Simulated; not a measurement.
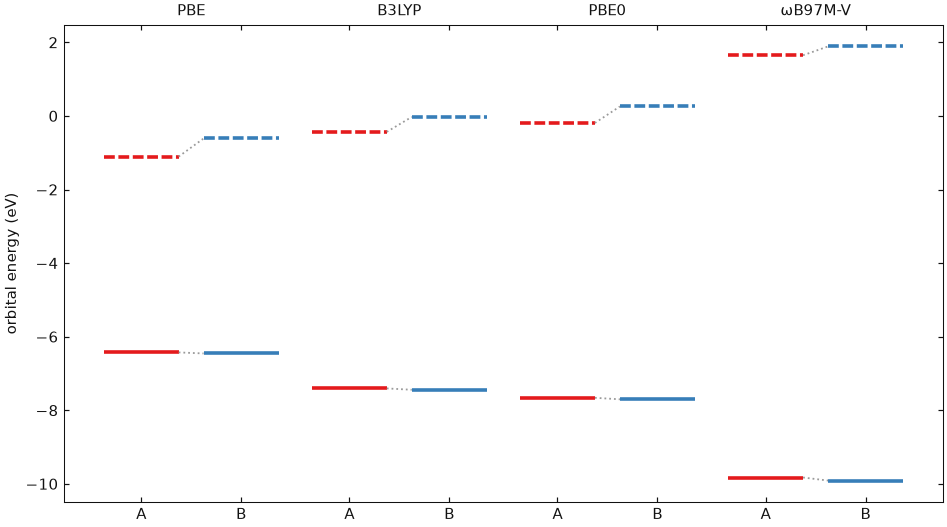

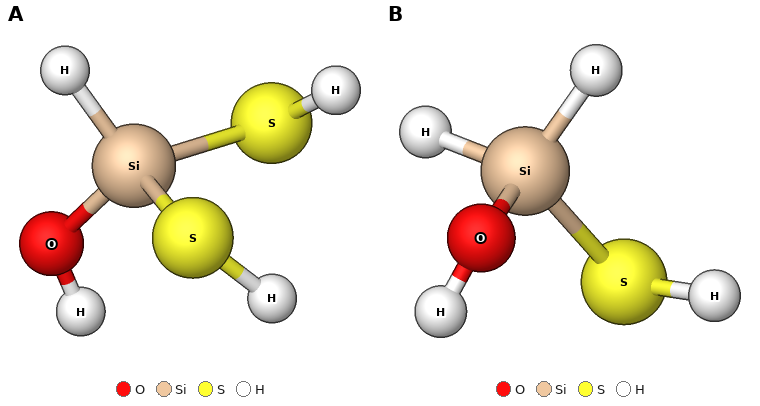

One change: A, SiH₄S₂O (SMILES O[SiH](S)S), becomes B, SiH₄SO (SMILES O[SiH2]S). SH on Si is replaced by H. HOMO (solid) and LUMO (dashed) computed in def2-TZVPP at PBE0-D4/def2-TZVP geometries, both minima by their frequencies, gas phase. Empty levels above zero depend strongly on the basis.

Question: What does the change do to HOMO and LUMO?

Answer: PBE: the HOMO falls by 0.03 eV, the LUMO rises by 0.49 eV, and the separation goes from 5.32 to 5.84 eV. B3LYP: the HOMO falls by 0.04 eV, the LUMO rises by 0.41 eV, and the separation goes from 6.97 to 7.42 eV. PBE0: the HOMO falls by 0.04 eV, the LUMO rises by 0.45 eV, and the separation goes from 7.47 to 7.96 eV. ωB97M-V: the HOMO falls by 0.08 eV, the LUMO rises by 0.24 eV, and the separation goes from 11.48 to 11.80 eV.

Question: Do the functionals agree on the effect?

Answer: They agree on the direction for both levels; the HOMO shift lies between −0.08 and −0.03 eV and the LUMO shift between 0.24 and 0.49 eV, while the separations themselves differ by up to 6.2 eV between functionals.
